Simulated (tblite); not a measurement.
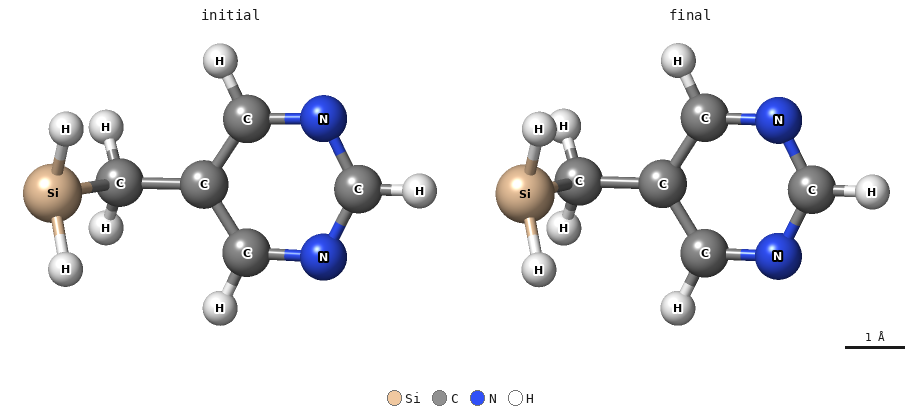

The structure of C5H7N2Si (multiplicity 2) before (left) and after (right) a relaxation, at one scale.

Style: ball-and-stick. Shown face on.

Computed with GFN2-xTB geometry optimisation, gas phase in tblite. 

Question: Describe what moved and what it gained.

Answer: After 47 geometry steps the energy has fallen by 19.7 kJ/mol. The largest moves after the best rigid fit, 0.23 Å, are those of Si and H atoms. By element the largest moves are Si 0.23 Å, H 0.23 Å, C 0.14 Å, N 0.10 Å. Near-neighbour distances that change, for instance: C–Si 1.870 → 1.914 Å, H–Si 1.491 → 1.457 Å, C–N 1.354 → 1.320 Å, C–H 1.110 → 1.090 Å. Bond angles that change, for instance: Si–C–C 116.7° → 105.7°, H–C–H 104.3° → 108.4°, H–Si–H 109.9° → 113.6°.

Run time: the GFN2-xTB geometry optimisation behind this (15 atoms in its input) needed 0.47 s (wall time) on one thread of Arm Neoverse N1, with a peak memory of 0.18 GiB. The host was shared, so the time is rough.
